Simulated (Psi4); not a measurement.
# C2H3F (SMILES C=CF), step by step

Aim: a geometry optimisation (r2SCAN/STO-3G), then vibrational wavenumbers, then a single-point energy (SCS-MP2/aug-cc-pVDZ) of C2H3F. 

The results are computed with Psi4 1.11.

### 1 The system as given

C2H3F has 6 atoms, charge 0, and is taken as a singlet. SMILES: `C=CF`. All atoms were displaced at random from a relaxed shape. The run starts from this shape.

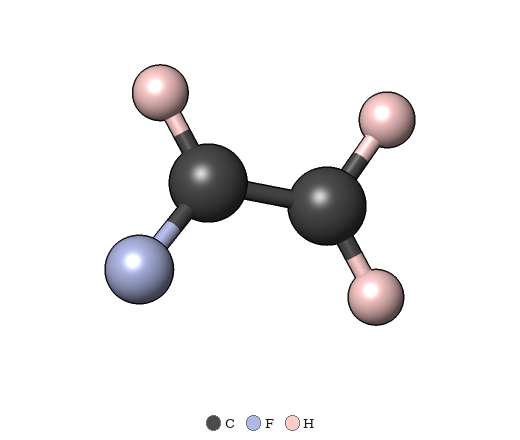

The structure, seen from a chosen angle (carbon dark grey, fluorine light blue, hydrogen pink).

### 2 A structure relaxation at r2SCAN/STO-3G (density fitting) (run 1)

c2h3f.sdf

```

     RDKit          3D

  6  5  0  0  0  0  0  0  0  0999 V2000
   -0.5252    0.0398   -0.4226 C   0  0  0  0  0  0  0  0  0  0  0  0
    0.5241   -0.0723    0.4098 C   0  0  0  0  0  0  0  0  0  0  0  0
    1.0299   -1.2159    0.7306 F   0  0  0  0  0  0  0  0  0  0  0  0
   -1.1329   -0.7637   -0.8372 H   0  0  0  0  0  0  0  0  0  0  0  0
   -0.8415    1.1134   -0.7603 H   0  0  0  0  0  0  0  0  0  0  0  0
    1.0799    0.7397    0.8444 H   0  0  0  0  0  0  0  0  0  0  0  0
  2  1  2  0
  3  2  1  0
  4  1  1  0
  5  1  1  0
  6  2  1  0
M  END
$$$$
```

run.py

```python
import psi4
from rdkit import Chem

psi4.set_memory('1600 MB')
psi4.set_num_threads(1)
psi4.set_output_file('run.log', False)

rd = Chem.SDMolSupplier('c2h3f.sdf', removeHs=False, sanitize=False)[0]
xyz = rd.GetConformer().GetPositions()
atoms = '\n'.join(f'{a.GetSymbol()} {x:.4f} {y:.4f} {z:.4f}' for a, (x, y, z) in zip(rd.GetAtoms(), xyz))
m = psi4.geometry('0 1\n' + atoms + '\nsymmetry c1')

psi4.set_options({
    'basis': 'STO-3G',
    'geom_maxiter': 60,
})

energy_value, wavefunction = psi4.optimize("r2scan", return_wfn=True)
print('E =', round(energy_value, 9))
print(m.to_string(dtype='xyz', units='Angstrom'))
```

Started as:

```
$ python run.py
```

run.log:

```text
WARNING  [psi4.optking:38] Some dependencies such as QCElemental have not yet finished migration to pydantic v2. If issues are encountered please downgrade pydantic or upgrade QCElemental as appropriate
    			-----------------------------------------

    			 OPTKING 3.0: for geometry optimizations

    			        with contributions from

    			-----------------------------------------

		 -- Optimization Parameters --
	GEOM_MAXITER                   =              60
	ALG_GEOM_MAXITER               =              50
	PRINT                          =               1
	OPT_TYPE                       =             MIN
	STEP_TYPE                      =             RFO
	PROGRAM                        =            PSI4
	STEEPEST_DESCENT_TYPE          =         OVERLAP
	CONJUGATE_GRADIENT_TYPE        =        FLETCHER
	OPT_COORDINATES                =        INTERNAL
	RFO_FOLLOW_ROOT                =           False
	RFO_ROOT                       =               0
	ACCEPT_SYMMETRY_BREAKING       =           False
	DYNAMIC_LVL                    =               0
	DYNAMIC_LVL_MAX                =               0
	IRC_STEP_SIZE                  =             0.2
	IRC_DIRECTION                  =         FORWARD
	IRC_POINTS                     =              20
	IRC_MODE                       =          NORMAL
	IRC_CONVERGENCE                =            -0.7
	INTRAFRAG_STEP_LIMIT           =             0.5
	INTRAFRAG_STEP_LIMIT_MIN       =           0.001
	INTRAFRAG_STEP_LIMIT_MAX       =             1.0
	INTERFRAG_STEP_LIMIT           =             0.5
	INTERFRAG_STEP_LIMIT_MIN       =           0.001
	INTERFRAG_STEP_LIMIT_MAX       =             1.0
	ENSURE_BT_CONVERGENCE          =           False
	SIMPLE_STEP_SCALING            =           False
	CONSECUTIVE_BACKSTEPS          =               0
	RFO_NORMALIZATION_MAX          =             100
	RSRFO_ALPHA_MAX                =     100000000.0
	PRINT_TRAJECTORY_XYZ_FILE      =           False
	WRITE_TRAJECTORY               =           False
	FROZEN_DISTANCE                =
	FROZEN_BEND                    =
gradient() will perform analytic gradient computation.

   => Loading Basis Set <=

    Name: STO-3G
    Role: ORBITAL
    Keyword: BASIS

         ---------------------------------------------------------
                                   SCF
                              RKS Reference
                        1 Threads,   1525 MiB Core
         ---------------------------------------------------------

  ==> Geometry <==

    Molecular point group: c1
    Full point group: C1

    Geometry (in Angstrom), charge = 0, multiplicity = 1:

       Center              X                  Y                   Z               Mass
    ------------   -----------------  -----------------  -----------------  -----------------
         C           -0.930480197840     0.526356278499    -0.704371209898    12.000000000000
         C            0.118819802160     0.414256278499     0.128028790102    12.000000000000
         F            0.624619802160    -0.729343721501     0.448828790102    18.998403162730
         H           -1.538180197840    -0.277143721501    -1.118971209898     1.007825032230
         H           -1.246780197840     1.599956278499    -1.042071209898     1.007825032230
         H            0.674619802160     1.226256278499     0.562628790102     1.007825032230

  Running in c1 symmetry.

  Rotational constants: A =      2.20791  B =      0.35805  C =      0.30831 [cm^-1]
  Rotational constants: A =  66191.58246  B =  10734.17740  C =   9243.03016 [MHz]
  Nuclear repulsion =   67.939225793732888

  Charge       = 0
  Multiplicity = 1
  Electrons    = 24
  Nalpha       = 12
  Nbeta        = 12

  ==> Algorithm <==

  SCF Algorithm Type is DF.
  DIIS enabled.
  MOM disabled.
  Fractional occupation disabled.
  Guess Type is SAD.
  Energy threshold   = 1.00e-08
  Density threshold  = 1.00e-08
  Integral threshold = 1.00e-12

  ==> Primary Basis <==

  Basis Set: STO-3G
    Blend: STO-3G
    Number of shells: 12
    Number of basis functions: 18
    Number of Cartesian functions: 18
    Spherical Harmonics?: true
    Max angular momentum: 1

  ==> DFT Potential <==

   => LibXC <=

    Version 7.1.2

   => Composite Functional: R2SCAN <=

    r2SCAN Meta-GGA XC Functional  (0.1021/acs.jpclett.0c02405)

    Deriv               =              1
    GGA                 =           TRUE
    Meta                =           TRUE

    Exchange Hybrid     =          FALSE
    MP2 Hybrid          =          FALSE

   => Exchange Functionals <=

    1.0000   XC_MGGA_X_R2SCAN

   => Correlation Functionals <=

    1.0000   XC_MGGA_C_R2SCAN

   => LibXC Density Thresholds  <==

    XC_MGGA_C_R2SCAN:  1.00E-15
    XC_MGGA_X_R2SCAN:  1.00E-11

   => Molecular Quadrature <=

    Radial Scheme          =       TREUTLER
    Pruning Scheme         =           NONE
    Nuclear Scheme         =       TREUTLER

    Blocking Scheme        =         OCTREE
    BS radius alpha        =              1
    Pruning alpha          =              1
    Radial Points          =             75
    Spherical Points       =            302
    Total Points           =         129229
    Total Blocks           =           1052
    Max Points             =            256
    Max Functions          =             18
    Weights Tolerance      =       1.00E-15

   => Loading Basis Set <=

    Name: (STO-3G AUX)
    Role: JKFIT
    Keyword: DF_BASIS_SCF

  ==> Integral Setup <==

  DFHelper Memory: AOs need 0.001 GiB; user supplied 0.964 GiB.
  SCF_SUBTYPE=INCORE selected. In-core MEM_DF algorithm will be used.
  Using in-core AOs.

[... 90 lines left out ...]
	                                 ==> Convergence Check <==
[... 6 lines left out ...]
	   Step    Total Energy     Delta E     Max Force     RMS Force      Max Disp      RMS Disp   ~
[... 109 lines left out ...]
	Current energy:      -175.3496201123
[... 34 lines left out ...]
	Measures of convergence in internal coordinates in au.
[... 6 lines left out ...]
	  Convergence Criteria     1.00e-06 *    3.00e-04 *             o    1.20e-03 *             o
[... 140 lines left out ...]
	                                 ==> Convergence Check <==
[... 6 lines left out ...]
	   Step    Total Energy     Delta E     Max Force     RMS Force      Max Disp      RMS Disp
[... 109 lines left out ...]
	Current energy:      -175.3499986878
[... 34 lines left out ...]
	Measures of convergence in internal coordinates in au.
[... 6 lines left out ...]
	  Convergence Criteria     1.00e-06 *    3.00e-04 *             o    1.20e-03 *             o
[... 140 lines left out ...]
	                                 ==> Convergence Check <==
[... 6 lines left out ...]
	   Step    Total Energy     Delta E     Max Force     RMS Force      Max Disp      RMS Disp
[... 109 lines left out ...]
	Current energy:      -175.3499978447
[... 34 lines left out ...]
	Measures of convergence in internal coordinates in au.
[... 6 lines left out ...]
	  Convergence Criteria     1.00e-06 *    3.00e-04 *             o    1.20e-03 *             o
[... 24 lines left out ...]
	Measures of convergence in internal coordinates in au. (Any backward steps not shown.)
[... 56 lines left out ...]
    Weights Tolerance      =       1.00E-15
[... 64 lines left out ...]
   @DF-RKS iter   0:  -175.35004186810932   -1.75350e+02   6.16247e-04
[... 1 line left out ...]
   @DF-RKS iter   2:  -175.34998896234981    1.27170e-06   8.53284e-05 DIIS
[... 1 line left out ...]
   @DF-RKS iter   4:  -175.34999075543851   -2.46490e-08   3.25854e-06 DIIS
[... 1 line left out ...]
   @DF-RKS iter   6:  -175.34999075781798   -1.47168e-10   3.73026e-08 DIIS
[... 1 line left out ...]
  Energy and wave function converged.
[... 27 lines left out ...]
  @DF-RKS Final Energy:  -175.34999075781849
[... 4 lines left out ...]
    One-Electron Energy =                -373.2581877139157882
[... 1 line left out ...]
    DFT Exchange-Correlation Energy =     -22.3902480377959137
[... 1 line left out ...]
    VV10 Nonlocal Energy =                  0.0000000000000000
[... 15 lines left out ...]
 Dipole X            :          2.4915321           -2.4647907            0.0267415
[... 1 line left out ...]
 Dipole Z            :          1.9697262           -1.9521756            0.0175506
[... 154 lines left out ...]
	                                 ==> Convergence Check <==
[... 6 lines left out ...]
	   Step    Total Energy     Delta E     Max Force     RMS Force      Max Disp      RMS Disp
[... 137 lines left out ...]
    Weights Tolerance      =       1.00E-15
[... 64 lines left out ...]
   @DF-RKS iter   0:  -175.34982246050978   -1.75350e+02   2.57004e-04
[... 1 line left out ...]
   @DF-RKS iter   2:  -175.34999602256602    1.44744e-06   8.63791e-05 DIIS
[... 1 line left out ...]
   @DF-RKS iter   4:  -175.34999784291003   -9.56314e-09   2.92080e-06 DIIS
[... 1 line left out ...]
   @DF-RKS iter   6:  -175.34999784471003   -1.55751e-11   2.37707e-08 DIIS
[... 1 line left out ...]
  Energy and wave function converged.
[... 27 lines left out ...]
  @DF-RKS Final Energy:  -175.34999784471051
[... 4 lines left out ...]
    One-Electron Energy =                -373.2525304487276117
[... 1 line left out ...]
    DFT Exchange-Correlation Energy =     -22.3899702603945840
[... 1 line left out ...]
    VV10 Nonlocal Energy =                  0.0000000000000000
[... 15 lines left out ...]
 Dipole X            :          2.4928273           -2.4664444            0.0263830
[... 1 line left out ...]
 Dipole Z            :          1.9721480           -1.9542716            0.0178764
[... 2 lines left out ...]
 ------------------------------------------------------------------------------------

	total time  =          3 seconds =       0.05 minutes

         ------------------------------------------------------------
                                   SCF GRAD
         ------------------------------------------------------------

  ==> Geometry <==

    Molecular point group: c1
    Full point group: C1

    Geometry (in Angstrom), charge = 0, multiplicity = 1:

       Center              X                  Y                   Z               Mass
    ------------   -----------------  -----------------  -----------------  -----------------
         C           -0.922095307514     0.590672779633    -0.721752769309    12.000000000000
         C            0.133436710144     0.433503557936     0.096729434346    12.000000000000
         F            0.605392483994    -0.785425797161     0.479759667583    18.998403162730
         H           -1.463784831046    -0.267067531593    -1.127560975887     1.007825032230
         H           -1.258582725245     1.591124173621    -0.997075299644     1.007825032230
         H            0.700600633455     1.287229855007     0.522783260599     1.007825032230

  Nuclear repulsion =   66.439869012613272

  ==> Basis Set <==

  Basis Set: STO-3G
    Blend: STO-3G
    Number of shells: 12
    Number of basis functions: 18
    Number of Cartesian functions: 18
    Spherical Harmonics?: true
    Max angular momentum: 1

  ==> DFJKGrad: Density-Fitted SCF Gradients <==

    Gradient:                    1
    J tasked:                  Yes
    K tasked:                   No
    wK tasked:                  No
    Integrals threads:           1
    Memory [MiB]:             1144
    Schwarz Cutoff:          1E-12
    Fitting Condition:       1E-10

   => Auxiliary Basis Set <=

  Basis Set: (STO-3G AUX)
    Blend: DEF2-UNIVERSAL-JKFIT
    Number of shells: 93
    Number of basis functions: 281
    Number of Cartesian functions: 331
    Spherical Harmonics?: true
    Max angular momentum: 4

  ==> DFT Potential <==

   => LibXC <=

    Version 7.1.2

   => Composite Functional: R2SCAN <=

    r2SCAN Meta-GGA XC Functional  (0.1021/acs.jpclett.0c02405)

    Deriv               =              1
    GGA                 =           TRUE
    Meta                =           TRUE

    Exchange Hybrid     =          FALSE
    MP2 Hybrid          =          FALSE

   => Exchange Functionals <=

    1.0000   XC_MGGA_X_R2SCAN

   => Correlation Functionals <=

    1.0000   XC_MGGA_C_R2SCAN

   => LibXC Density Thresholds  <==

    XC_MGGA_C_R2SCAN:  1.00E-15
    XC_MGGA_X_R2SCAN:  1.00E-11

   => Molecular Quadrature <=

    Radial Scheme          =       TREUTLER
    Pruning Scheme         =           NONE
    Nuclear Scheme         =       TREUTLER

    Blocking Scheme        =         OCTREE
    BS radius alpha        =              1
    Pruning alpha          =              1
    Radial Points          =             75
    Spherical Points       =            302
    Total Points           =         129191
    Total Blocks           =           1052
    Max Points             =            256
    Max Functions          =             18
    Weights Tolerance      =       1.00E-15

  -Total Gradient:
     Atom            X                  Y                   Z
    ------   -----------------  -----------------  -----------------
       1        0.000221854888    -0.000688288433     0.000180458205
       2        0.000339874158    -0.000735203123     0.000261668121
       3        0.000125437099    -0.000829570250     0.000099546580
       4        0.000204023876    -0.000359563641     0.000180672204
       5        0.000423807793    -0.000295595187     0.000317740335
       6        0.000401511596    -0.000845870904     0.000342998164

	total time  =          0 seconds =       0.00 minutes

    			-----------------------------------------

    			 OPTKING 3.0: for geometry optimizations

    			        with contributions from

    			-----------------------------------------

	                            ===> Fragment 1 <==

	 Z (Atomic Numbers)          Masses                          Geom
	       6.000000            12.000000         -1.74250759  1.11620978 -1.36391506
	       6.000000            12.000000          0.25215884  0.81920300  0.18279214
	       9.000000            18.998403          1.14402599 -1.48423965  0.90661438
	       1.000000             1.007825         -2.76615244 -0.50468449 -2.13078143
	       1.000000             1.007825         -2.37837666  3.00678892 -1.88419924
	       1.000000             1.007825          1.32394332  2.43251189  0.98791719

	 - Coordinate -           - BOHR/RAD -       - ANG/DEG -
	 R(1,2)           =         2.541498           1.344903
	 R(1,4)           =         2.064759           1.092624
	 R(1,5)           =         2.061387           1.090839
[... 11 lines of this table left out ...]
	 D(5,1,2,6)       =         0.000409           0.023433

	        --- Internal Coordinate Step in ANG or DEG, aJ/ANG or AJ/DEG ---
	-------------------------------------------------------------------------------
	           Coordinate      Previous         Force          Change          New
	           ----------      --------        ------          ------        ------
	               R(1,2)       1.34490       -0.00079       -0.00008       1.34482
	               R(1,4)       1.09262        0.00036        0.00006       1.09268
	               R(1,5)       1.09084       -0.00113       -0.00020       1.09064
[... 11 lines of this table left out ...]
	           D(5,1,2,6)       0.02343       -0.00000       -0.02605      -0.00262
	-------------------------------------------------------------------------------

	                                 ==> Convergence Check <==

	Measures of convergence in internal coordinates in au.

	Criteria marked as inactive (o), active & met (*), and active & unmet ( ).

	----------------------------------------------------------------------------------------------
	   Step    Total Energy     Delta E     Max Force     RMS Force      Max Disp      RMS Disp
	----------------------------------------------------------------------------------------------
	  Convergence Criteria     1.00e-06 *    3.00e-04 *             o    1.20e-03 *             o
	----------------------------------------------------------------------------------------------
	     6    -175.34999784   -7.09e-06      1.37e-04 *    4.72e-05 o    5.89e-04 *    2.60e-04 o  ~
	----------------------------------------------------------------------------------------------

Next Geometry in Ang
	Fragment 1 (Ang)

	    C  -0.9220537809   0.5907875929  -0.7216617480
	    C   0.1333936361   0.4335561417   0.0967793362
	    F   0.6051753215  -0.7854427499   0.4797755627
	    H  -1.4635616523  -0.2670533999  -1.1276636454
	    H  -1.2587303660   1.5909652806  -0.9969667769
	    H   0.7007438054   1.2872241720   0.5226205893

    Final optimized geometry and variables:
    Molecular point group: c1
    Full point group: C1

    Geometry (in Angstrom), charge = 0, multiplicity = 1:

    C           -0.922095307514     0.590672779633    -0.721752769309
    C            0.133436710144     0.433503557936     0.096729434346
    F            0.605392483994    -0.785425797161     0.479759667583
    H           -1.463784831046    -0.267067531593    -1.127560975887
    H           -1.258582725245     1.591124173621    -0.997075299644
    H            0.700600633455     1.287229855007     0.522783260599
```

On the terminal:

```text
Optimizer: Optimization complete!
E = -175.349997845
6
0 1 C2FH3
C                    -0.922095307514     0.590672779633    -0.721752769309
C                     0.133436710144     0.433503557936     0.096729434346
F                     0.605392483994    -0.785425797161     0.479759667583
H                    -1.463784831046    -0.267067531593    -1.127560975887
H                    -1.258582725245     1.591124173621    -0.997075299644
H                     0.700600633455     1.287229855007     0.522783260599
```

Wall time 22 s (1 thread of Intel Xeon Platinum 8488C (Sapphire Rapids), shared host); peak memory 0.43 GiB.

Steps, from the record of the run:

| step | energy from the first frame kept (eV) | largest force (eV/Å) |
| --- | --- | --- |
| 0 | 0.0000 | 4.8037 |
| 1 | -0.3674 | 0.6042 |
| 2 | -0.3771 | 0.2460 |
| 3 | -0.3777 | 0.0604 |
| 4 | -0.3774 | 0.0716 |
| 5 | -0.3776 | 0.0513 |

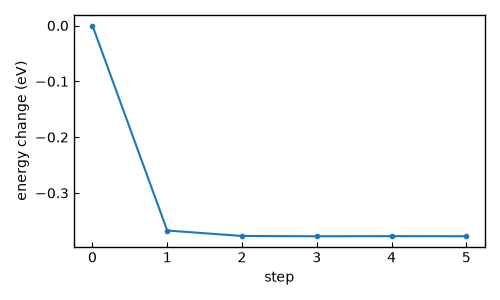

Energy along the run.

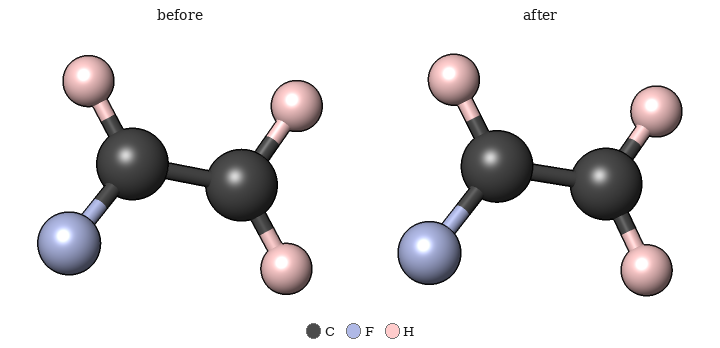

Before and after, at one scale.

After the run. Bond lengths: C1–C2 1.345 Å, C2–F3 1.362 Å, C1–H4 1.093 Å, C1–H5 1.091 Å, C2–H6 1.110 Å. Angles: C1–C2–F3 123.2°, C1–C2–H6 123.0°, F3–C2–H6 113.8°, C2–C1–H4 121.6°, C2–C1–H5 120.2°, H4–C1–H5 118.2°.

(Continued in part 2 of 2.)
